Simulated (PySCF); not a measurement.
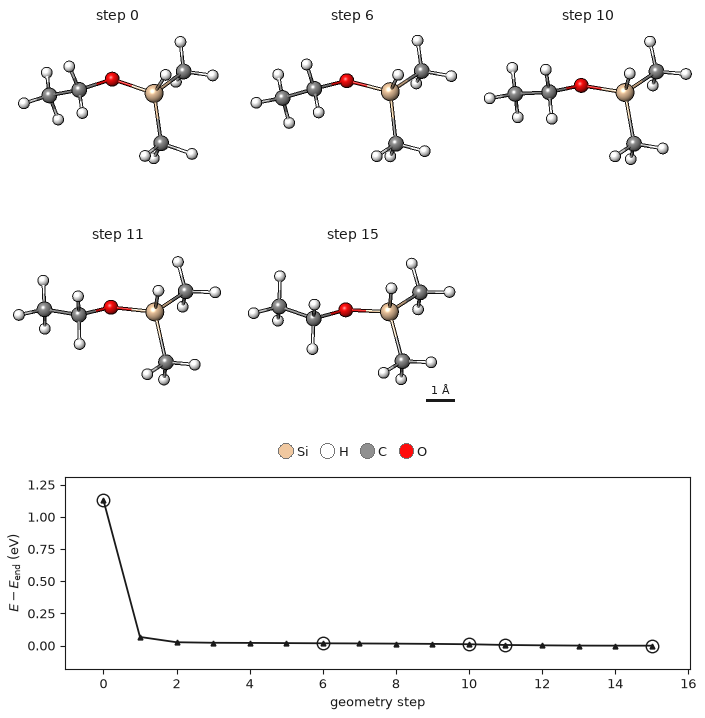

Frames of a relaxation of C4H12OSi, marked on the history of the run. Style: ball-and-stick. Shown at a tilt.

The start comes from GFN2-xTB. Its atoms were then displaced at random by about 0.03 Å.

Level of theory: PySCF 2.14.0, density-fitted response routines, PBE0-D3(BJ)/def2-SVP geometry optimisation, gas phase. 

What happens along the run?

Answer. The largest move after the best rigid fit is that of an H atom, 0.90 Å. Largest moves by element: H 0.90 Å, O 0.55 Å, C 0.42 Å, Si 0.17 Å. Some distances before and after: C–H 0.998 → 1.100 Å, C–H 1.204 → 1.102 Å, C–Si 1.963 → 1.865 Å, C–H 1.030 → 1.108 Å. Among the angles between lasting bonds that change: H–C–H 99.4° → 107.6°, C–C–H 102.9° → 110.9°, H–C–H 114.8° → 108.6°. Among other motions, groups turn about C–O by about 55°. Over 15 geometry steps the energy falls by 1.131 eV. The run took 2.3 min on 1 thread of Arm Neoverse V2 (shared host). From step 0 to 6: an H atom moves most (0.21 Å), energy −1.112 eV. From step 6 to 10: an H atom moves most (0.32 Å), energy −0.007 eV. From step 10 to 11: an H atom moves most (0.34 Å), energy −0.006 eV. From step 11 to 15: an H atom moves most (0.32 Å), energy −0.006 eV.

| step | E − E(0), eV |
| --- | --- |
| 0 | 0.0000 |
| 1 | -1.0631 |
| 2 | -1.1043 |
| 3 | -1.1084 |
| 4 | -1.1095 |
| 5 | -1.1110 |
| 6 | -1.1125 |
| 7 | -1.1137 |
| 8 | -1.1151 |
| 9 | -1.1171 |
| 10 | -1.1199 |
| 11 | -1.1254 |
| 12 | -1.1283 |
| 13 | -1.1303 |
| 14 | -1.1309 |
| 15 | -1.1309 |
